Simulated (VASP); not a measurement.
# Cr(100), strained in VASP, part 4 of 4

How does Cr(100), strained behave as a surface?

VASP 6.6.1; PBEsol, spin-polarised from a ferromagnetic start; plane waves and PAW (Cr).

Still holding for the runs below: The magnetic state follows from one typed start and may not be the lowest.

So far. Step 3 (Potential and states of the slab): The vacuum level lies 3.88 eV above the Fermi level at the upper face; both faces agree, as the slab has next to no dipole. Step 4 (The slab in a field, field -0.1): Energy at zero smearing: -95.02622 eV.

**5. The slab in a field, field 0.1**

The input, INCAR:

```
SYSTEM = Cr
PREC = Normal
ENCUT = 300
EDIFF = 1E-06
NELM = 120
ISMEAR = -1
SIGMA = 0.1
LREAL = .FALSE.
ALGO = Fast
GGA = PS
NBANDS = 63
ISPIN = 2
MAGMOM = 3 3 3 3 3 3 3 3 3 3
LASPH = .TRUE.
LMAXMIX = 4
LORBIT = 11
LWAVE = .FALSE.
LCHARG = .FALSE.
KPAR = 4
IDIPOL = 3
LDIPOL = .TRUE.
DIPOL = 0.5 0.5 0.5
EFIELD = 0.1
LVHAR = .TRUE.
```

The input, POSCAR:

```
Cr
1.0
    3.9050000000      0.0000000000      0.0000000000
    0.0000000000      3.9050000000      0.0000000000
    0.0000000000      0.0000000000     23.9573297706
Cr
10
Direct
    0.0000000000      0.0000000000      0.3844826760
    0.5000000000      0.5000000000      0.3844826760
    0.0000000000      0.5000000000      0.4397956856
    0.5000000000      0.0000000000      0.4397956856
    0.0000000000      0.0000000000      0.5000000000
    0.5000000000      0.5000000000      0.5000000000
    0.0000000000      0.5000000000      0.5602043144
    0.5000000000      0.0000000000      0.5602043144
    0.0000000000      0.0000000000      0.6155173240
    0.5000000000      0.5000000000      0.6155173240
```

The input, KPOINTS:

```
Automatic mesh
0
Gamma
10 10 1
0 0 0
```

PAW data sets: Cr (PBE family, release 64).

Launch:

```bash
$ mpirun -np 4 vasp_std
```

Log:

```text
[... set-up lines as in an earlier step ...]
 entering main loop
       N       E                     dE             d eps       ncg     rms          rms(c)
DAV:   1     0.428120424281E+03    0.42812E+03   -0.16418E+04  5292   0.602E+02
DAV:   2    -0.691070154436E+02   -0.49723E+03   -0.44290E+03  5306   0.205E+02
DAV:   3    -0.102910986159E+03   -0.33804E+02   -0.30525E+02  5784   0.784E+01
DAV:   4    -0.104089321933E+03   -0.11783E+01   -0.11575E+01  5672   0.179E+01
DAV:   5    -0.104119830579E+03   -0.30509E-01   -0.30488E-01  6635   0.240E+00    0.495E+01
RMM:   6    -0.202039434760E+03   -0.97920E+02   -0.24210E+02  7513   0.879E+01    0.106E+02
RMM:   7    -0.725287972446E+02    0.12951E+03   -0.36126E+01  5486   0.387E+01    0.309E+01
RMM:   8    -0.195505819380E+03   -0.12298E+03   -0.54828E+01  6381   0.427E+01    0.880E+01
RMM:   9    -0.845888644229E+02    0.11092E+03   -0.13817E+01  5687   0.234E+01    0.408E+01
RMM:  10    -0.803630141472E+02    0.42259E+01   -0.12010E+01  5806   0.207E+01    0.364E+01
RMM:  11    -0.704222503661E+02    0.99408E+01   -0.39211E+00  5677   0.121E+01    0.190E+01
RMM:  12    -0.700252107273E+02    0.39704E+00   -0.10889E+00  5765   0.546E+00    0.158E+01
RMM:  13    -0.707375515899E+02   -0.71234E+00   -0.61274E-01  5728   0.391E+00    0.165E+01
RMM:  14    -0.734726854866E+02   -0.27351E+01   -0.16777E+00  6751   0.695E+00    0.152E+01
RMM:  15    -0.749188344881E+02   -0.14461E+01   -0.21170E+00  6622   0.626E+00    0.111E+01
RMM:  16    -0.754224594593E+02   -0.50362E+00   -0.39449E-01  5958   0.276E+00    0.121E+01
RMM:  17    -0.774657431065E+02   -0.20433E+01   -0.46661E-01  6422   0.294E+00    0.806E+00
RMM:  18    -0.795404035402E+02   -0.20747E+01   -0.45998E-01  6408   0.246E+00    0.664E+00
RMM:  19    -0.814084049334E+02   -0.18680E+01   -0.31479E-01  6350   0.195E+00    0.586E+00
RMM:  20    -0.851353488715E+02   -0.37269E+01   -0.89824E-01  7297   0.274E+00    0.381E+00
RMM:  21    -0.884114765604E+02   -0.32761E+01   -0.11182E+00  7374   0.280E+00    0.236E+00
RMM:  22    -0.913522928954E+02   -0.29408E+01   -0.13866E+00  7654   0.253E+00    0.159E+00
RMM:  23    -0.926524137640E+02   -0.13001E+01   -0.47141E-01  7176   0.166E+00    0.110E+00
RMM:  24    -0.937312088103E+02   -0.10788E+01   -0.72621E-01  7465   0.178E+00    0.835E-01
RMM:  25    -0.944253609038E+02   -0.69415E+00   -0.47539E-01  7302   0.132E+00    0.617E-01
RMM:  26    -0.946469095228E+02   -0.22155E+00   -0.22824E-01  7128   0.852E-01    0.508E-01
RMM:  27    -0.947491467602E+02   -0.10224E+00   -0.52653E-02  6705   0.507E-01    0.379E-01
RMM:  28    -0.948662728232E+02   -0.11713E+00   -0.58755E-02  6964   0.445E-01    0.258E-01
RMM:  29    -0.949089842063E+02   -0.42711E-01   -0.18499E-02  6752   0.264E-01    0.210E-01
RMM:  30    -0.949178650548E+02   -0.88808E-02   -0.15956E-02  6854   0.209E-01    0.172E-01
[...]
RMM:  41    -0.951760301011E+02   -0.30449E-04   -0.66364E-06  5491   0.535E-03    0.670E-03
RMM:  42    -0.951760322259E+02   -0.21248E-05   -0.13531E-06  4526   0.352E-03    0.599E-03
RMM:  43    -0.951760393530E+02   -0.71272E-05   -0.58538E-07  4095   0.217E-03    0.459E-03
RMM:  44    -0.951760486878E+02   -0.93348E-05   -0.30713E-07  3888   0.167E-03    0.330E-03
RMM:  45    -0.951760737368E+02   -0.25049E-04   -0.73536E-07  4092   0.156E-03    0.168E-03
RMM:  46    -0.951760997741E+02   -0.26037E-04   -0.67725E-07  4219   0.146E-03    0.188E-03
RMM:  47    -0.951761197732E+02   -0.19999E-04   -0.46814E-07  4000   0.130E-03    0.211E-03
RMM:  48    -0.951761277159E+02   -0.79428E-05   -0.27099E-07  3753   0.115E-03    0.225E-03
RMM:  49    -0.951761318800E+02   -0.41641E-05   -0.16881E-07  3082   0.908E-04    0.172E-03
RMM:  50    -0.951761333802E+02   -0.15002E-05   -0.66402E-08  2577   0.789E-04    0.121E-03
RMM:  51    -0.951761354150E+02   -0.20348E-05   -0.18161E-07  3457   0.880E-04    0.434E-04
RMM:  52    -0.951761359187E+02   -0.50372E-06   -0.48276E-08  2423   0.699E-04
   1 F= -.95176136E+02 E0= -.95026219E+02  d E =-.299834E+00  mag=     6.6217
```

Wall time 2.7 min (4 MPI ranks of AMD EPYC 9R45, shared host); peak memory 1.6 GiB; 10 min of CPU time.

OUTCAR, selected parts (step 5):

```text
   NELECT =      60.0000    total number of electrons

 dipolmoment           0.000000      0.000000      0.081123 electrons x Angstroem

 E-fermi :  -0.1624

 spin component 1
 k-point     1 :       0.0000    0.0000    0.0000
  band No.  band energies     occupation
    ...
     28      -0.8716      0.99917
     29      -0.8562      0.99903
     30      -0.8562      0.99903
     31      -0.4934      0.96475
     32      -0.4600      0.95149
     33       0.2693      0.01317
     34       0.3079      0.00898
     35       0.3962      0.00374
     36       0.6293      0.00036
     37       0.7928      0.00007
    ...

 k-point     2 :       0.1000    0.0000    0.0000
  band No.  band energies     occupation
    ...
     28      -0.9856      0.99973
     29      -0.7741      0.99780
     30      -0.7256      0.99643
     31      -0.3248      0.83532
     32      -0.2334      0.67041
     33      -0.0086      0.17682
     34       0.2784      0.01204
     35       0.3249      0.00759
     36       0.4245      0.00282
     37       0.6348      0.00034
    ...

  Total        3.9225514      3.9225514     -0.1471927      0.0000000      0.0000000      0.0000000
  in kB       17.2027843     17.2027843     -0.6455300      0.0000000      0.0000000      0.0000000
  external PRESSURE =      11.2533462 kB  Pullay stress =       0.0000000 kB

 POSITION                                       TOTAL-FORCE (eV/Angst)
 -----------------------------------------------------------------------------------
      0.00000      0.00000      9.21118        -0.000000      0.000000     -0.004448
      1.95250      1.95250      9.21118        -0.000000     -0.000000     -0.004448
      0.00000      1.95250     10.53633        -0.000000      0.000000     -0.001949
      1.95250      0.00000     10.53633         0.000000     -0.000000     -0.001949
      0.00000      0.00000     11.97866        -0.000000     -0.000000      0.003555
      1.95250      1.95250     11.97866        -0.000000      0.000000      0.003555
      0.00000      1.95250     13.42100         0.000000      0.000000      0.004603
      1.95250      0.00000     13.42100         0.000000      0.000000      0.004603
      0.00000      0.00000     14.74615        -0.000000      0.000000     -0.001761
      1.95250      1.95250     14.74615         0.000000      0.000000     -0.001761
 -----------------------------------------------------------------------------------
    total drift:                                0.000000      0.000000      0.000333

  FREE ENERGIE OF THE ION-ELECTRON SYSTEM (eV)
  ---------------------------------------------------
  free  energy   TOTEN  =       -95.1761359187 eV

  energy  without entropy=      -94.8763019664  energy(sigma->0) =      -95.02621894

 vacuum level on the upper side and lower side of the slab         3.052         4.396

 magnetization (x)
# of ion       s       p       d       tot
------------------------------------------
    1        0.023   0.030   1.938   1.992
    2        0.023   0.030   1.938   1.992
    3       -0.014  -0.004  -0.867  -0.884
    4       -0.014  -0.004  -0.867  -0.884
    5        0.006  -0.014   0.752   0.743
    6        0.006  -0.014   0.752   0.743
    7       -0.014  -0.004  -0.862  -0.880
    8       -0.014  -0.004  -0.862  -0.880
    9        0.023   0.030   1.928   1.981
   10        0.023   0.030   1.928   1.981
--------------------------------------------------
tot          0.050   0.076   5.779   5.905

[... 10 parts as in an earlier step ...]

[... 12 further parts left out ...]
```

This step gave:

| Property | Result |
| --- | --- |
| dipole moment | 0, 0, 0.08112 e·Å |

The planar average of the electrostatic potential oscillates, so the rows of the table below give means over windows of 1 Å about each position, cut where the curve ends. Its maxima inside the range that stand out by 2 % of the span (Å: eV): 0.4: 4.56, 9.9: -8.17, 11.3: -6.85, 12.6: -6.85, 14.1: -8.17, 17.7: 3.74. Its minima: 9.3: -9.25, 10.5: -9.57, 12.0: -9.28, 13.4: -9.57, 14.6: -9.25, 23.5: 3.21.

Zero at the Fermi level. Planar average of the electrostatic potential against height; means over each step:

```
height (Å)  planar average of the electrostatic potential (eV)
         0                                                4.34
         1                                                4.50
         2                                                4.40
         3                                                4.30
         4                                                4.20
         5                                                4.10
         6                                                3.97
         7                                                3.61
         8                                                1.09
         9                                               -7.25
        10                                               -8.70
        11                                               -7.92
        12                                               -8.47
        13                                               -8.01
        14                                               -8.67
        15                                               -6.97
        16                                                1.34
        17                                                3.56
        18                                                3.73
        19                                                3.66
        20                                                3.56
        21                                                3.47
        22                                                3.37
        23                                                3.27
```

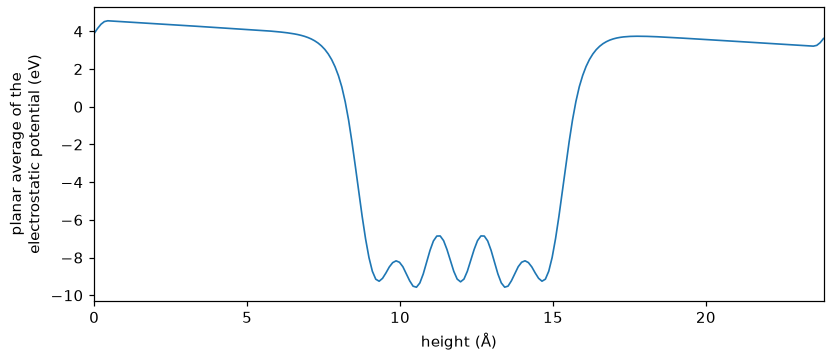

Planar average of the electrostatic potential against height.

Energy at zero smearing: -95.02622 eV.

**6. Derived quantities**

This step: slab, PBEsol; plane waves and PAW (VASP 6.6.1).

No new run; the numbers come from the runs before.

This step gave:

```
polarisability per area of the slab or monolayer : 0.7660 Å
```

VASP counts both for electrons: a positive EFIELD is a field along -c, and a positive dipole, in electrons times A, points along -c. Field, by row:

```
EFIELD (eV/Å)  dipole along z (e Å)  energy change (eV)
         -0.1              -0.08112            -0.00403
            0                     0                   0
          0.1               0.08112            -0.00403
```

The polarisability is the slope of the dipole against the field, as a volume for each unit of area.

**7. Slab, bad settings**

This step: PBEsol, spin-polarised from a ferromagnetic start; plane waves and PAW (Cr) (VASP 6.6.1).

As a lesson, the run is repeated with a fault in its input.

INCAR: that of step 5 with these lines changed.

```diff
@@ -2,5 +2,5 @@
 PREC = Normal
-ENCUT = 300
+ENCUT = 35
 EDIFF = 1E-06
-NELM = 120
+NELM = 82
 ISMEAR = -1
@@ -22,3 +22,3 @@
 DIPOL = 0.5 0.5 0.5
-EFIELD = 0.1
 LVHAR = .TRUE.
+LVACPOTAV = .TRUE.
```

POSCAR is that of step 5.

KPOINTS is that of step 5.

Launch:

```bash
$ mpirun -np 4 vasp_std
```

Log:

```text
[... set-up lines as in an earlier step ...]
 entering main loop
       N       E                     dE             d eps       ncg     rms          rms(c)
DAV:   1    -0.184922869807E+03   -0.18492E+03   -0.36799E+03  7163   0.101E+02
DAV:   2    -0.240597767864E+03   -0.55675E+02   -0.52944E+02  6104   0.415E+01
DAV:   3    -0.241407700107E+03   -0.80993E+00   -0.80567E+00  6192   0.487E+00
DAV:   4    -0.241409815553E+03   -0.21154E-02   -0.21152E-02  5895   0.239E-01
[...]
RMM:  80     0.151094831400E+03   -0.22855E+00   -0.43763E-02  9828   0.248E-01    0.904E+00
RMM:  81     0.151173435504E+03    0.78604E-01   -0.49670E-02  9810   0.252E-01    0.860E+00
RMM:  82     0.151156608446E+03   -0.16827E-01   -0.51518E-02  9836   0.267E-01
 -----------------------------------------------------------------------------
|                                                                             |
|           W    W    AA    RRRRR   N    N  II  N    N   GGGG   !!!           |
|           W    W   A  A   R    R  NN   N  II  NN   N  G    G  !!!           |
|           W    W  A    A  R    R  N N  N  II  N N  N  G       !!!           |
|           W WW W  AAAAAA  RRRRR   N  N N  II  N  N N  G  GGG   !            |
|           WW  WW  A    A  R   R   N   NN  II  N   NN  G    G                |
|           W    W  A    A  R    R  N    N  II  N    N   GGGG   !!!           |
|                                                                             |
|     The minimum charge density times volume of the cell along the axis      |
|     of the dipole correction is larger 1E-1, which could mean that your     |
|     workfunction is not accurate as there is no field free region in        |
|     your cell. Please consider either increasing the size of your cell      |
|     along the dipole correction (vacuum dimension) or perhaps               |
|     increasing the precision of your calculation.                           |
|                                                                             |
 -----------------------------------------------------------------------------

 [... a notice as in an earlier step ...]

 -----------------------------------------------------------------------------
|                                                                             |
|           W    W    AA    RRRRR   N    N  II  N    N   GGGG   !!!           |
|           W    W   A  A   R    R  NN   N  II  NN   N  G    G  !!!           |
|           W    W  A    A  R    R  N N  N  II  N N  N  G       !!!           |
|           W WW W  AAAAAA  RRRRR   N  N N  II  N  N N  G  GGG   !            |
|           WW  WW  A    A  R   R   N   NN  II  N   NN  G    G                |
|           W    W  A    A  R    R  N    N  II  N    N   GGGG   !!!           |
|                                                                             |
|     The electronic self-consistency was not achieved in the given           |
|     number of steps (NELM). The forces and other quantities evaluated       |
|     might not be reliable so examine the results carefully. If you find     |
|     spurious results, we suggest increasing NELM, if you were close to      |
|     convergence or switching to a different ALGO or adjusting the           |
|     density mixing parameters otherwise.                                    |
|                                                                             |
 -----------------------------------------------------------------------------

   1 F= 0.15115661E+03 E0= 0.15123562E+03  d E =-.158029E+00  mag=     0.4454
 -----------------------------------------------------------------------------
|                                                                             |
|           W    W    AA    RRRRR   N    N  II  N    N   GGGG   !!!           |
|           W    W   A  A   R    R  NN   N  II  NN   N  G    G  !!!           |
|           W    W  A    A  R    R  N N  N  II  N N  N  G       !!!           |
|           W WW W  AAAAAA  RRRRR   N  N N  II  N  N N  G  GGG   !            |
|           WW  WW  A    A  R   R   N   NN  II  N   NN  G    G                |
|           W    W  A    A  R    R  N    N  II  N    N   GGGG   !!!           |
|                                                                             |
|     The minimum charge density times volume of the cell along the axis      |
|     of the dipole correction is larger 1E-1, which could mean that your     |
|     workfunction is not accurate as there is no field free region in        |
|     your cell. Please consider either increasing the size of your cell      |
|     along the dipole correction (vacuum dimension) or perhaps               |
|     increasing the precision of your calculation.                           |
|                                                                             |
 -----------------------------------------------------------------------------

 [... a notice as in an earlier step ...]
```

Wall time 37 s (4 MPI ranks); peak memory 0.42 GiB.

OUTCAR, selected parts (step 7):

```text
 spin component 1
 k-point     1 :       0.0000    0.0000    0.0000
  band No.  band energies     occupation
    ...
     25      -0.1684      1.00000
     26      -0.1684      1.00000
     27       0.2482      1.00000
     28       0.2482      1.00000
     29       0.9574      1.00000
     30       2.6570      0.45281
     31       2.6570      0.45281
     32       3.0296      0.01955
     33       3.0296      0.01955
     34       3.4771      0.00023
    ...

 k-point     2 :       0.1000    0.0000    0.0000
  band No.  band energies     occupation
    ...
     27       0.1497      1.00000
     28       0.6173      1.00000
     29       0.9178      1.00000
     30       2.3428      0.95039
     31       2.4397      0.87916
     32       3.0857      0.01125
     33       3.1023      0.00955
     34       3.3441      0.00086
     35       3.3671      0.00068
     36       4.0985      0.00000
    ...

  Total        0.7214705      0.7214705    -44.7520612      0.0000000      0.0000000     -0.0000000
  in kB        3.1640888      3.1640888   -196.2651264      0.0000000      0.0000000     -0.0000000
  external PRESSURE =     -63.3123162 kB  Pullay stress =       0.0000000 kB

 POSITION                                       TOTAL-FORCE (eV/Angst)
 -----------------------------------------------------------------------------------
      0.00000      0.00000      9.21118         0.000000      0.000000    -12.241665
      1.95250      1.95250      9.21118         0.000000      0.000000    -12.241665
      0.00000      1.95250     10.53633         0.000000      0.000000     13.500076
      1.95250      0.00000     10.53633         0.000000     -0.000000     13.500076
      0.00000      0.00000     11.97866        -0.000000      0.000000     -0.000000
      1.95250      1.95250     11.97866        -0.000000      0.000000     -0.000000
      0.00000      1.95250     13.42100         0.000000      0.000000    -13.500076
      1.95250      0.00000     13.42100        -0.000000     -0.000000    -13.500076
      0.00000      0.00000     14.74615        -0.000000     -0.000000     12.241665
      1.95250      1.95250     14.74615        -0.000000     -0.000000     12.241665
 -----------------------------------------------------------------------------------
    total drift:                               -0.000000     -0.000000      0.000000

  FREE ENERGIE OF THE ION-ELECTRON SYSTEM (eV)
  ---------------------------------------------------
  free  energy   TOTEN  =       151.1566084461 eV

  energy  without entropy=      151.3146370052  energy(sigma->0) =      151.23562273

 magnetization (x)
# of ion       s       p       d       tot
------------------------------------------
    1        0.016   0.023   0.006   0.045
    2        0.016   0.023   0.006   0.045
    3        0.001   0.002   0.012   0.015
    4        0.001   0.002   0.012   0.015
    5        0.016   0.012   0.003   0.031
    6        0.016   0.012   0.003   0.031
    7        0.001   0.002   0.012   0.015
    8        0.001   0.002   0.012   0.015
    9        0.016   0.023   0.006   0.045
   10        0.016   0.023   0.006   0.045
--------------------------------------------------
tot          0.102   0.127   0.074   0.304

[... 6 parts as in an earlier step ...]

[... 19 further parts left out ...]
[key lines of the parts left out:]
E-fermi :   2.6381
```

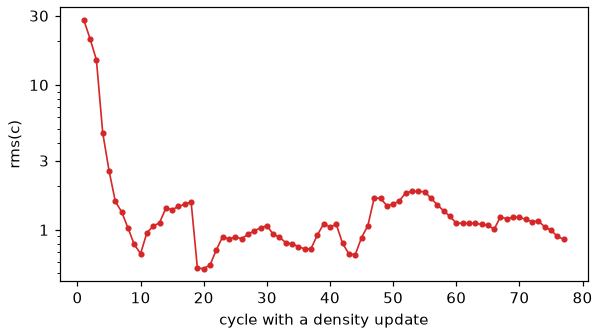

The change of the charge density, rms(c), over the last cycles.

EDIFF was not reached within NELM cycles, so the run counts as unconverged.

At the end rms(c) stands at 9e-01, with no steady fall over the second half of the cycles shown.

The fault in the input: cutoff typed in rydberg (ENCUT = 35). ENCUT is in eV: 1 Ry is 13.6 eV.

**8. Outcome**

```yaml
work_function_of_the_clean_slab: 3.88 eV
polarisability_per_area_of_the_slab_or_monolayer: 0.766 Å
```

The work function is 3.88 eV at both faces. The atom that ends on top (Cr) moved inwards by 0.21 Å, counted from the mean of all atoms. The largest moment is 1.99 μB. The cell in the plane was kept as given and was not relaxed here.

[Lines on the potential files, build, host, timing and source positions are cut from VASP's logs without a mark.]

[Logs are printed without paths, hosts, clocks, repeated set-up lines and the standing remarks that a program may print on its own settings, such as how far it seeks lower states.]

[Hosts, paths, dates, database ids (printed as entryN), source tags and the programs' standing remarks are cut or masked in the printed files.]

[Runs that stopped without an error message from VASP are left out.]

[In band tables of VASP the shares of atoms and orbitals are scaled to a sum of 1 inside the atoms' spheres.]
